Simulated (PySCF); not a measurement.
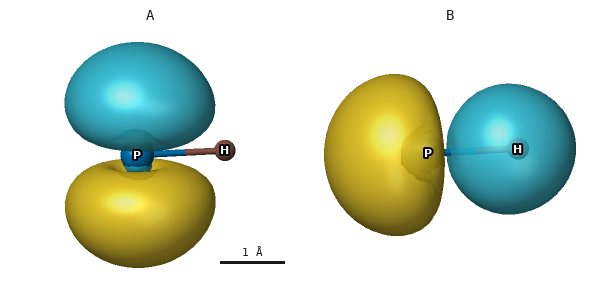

The picture shows: PH (triplet). Two frontier α-spin orbitals, each drawn at the value that holds 80 % of its norm (yellow and cyan are the two phases), in no order; of a degenerate pair one member is drawn.

Computed with PBE0/pcseg-2, non-relativistic, at a bond length of 1.429 Å (PySCF 2.14.0).

Label each orbital by symmetry, say whether it is occupied, and order them by energy.

Answer. Orbital B: σ, occupied in this spin, −9.81 eV; mainly on P (65 %).
Orbital A: π, occupied in this spin, −7.39 eV; almost wholly on P.
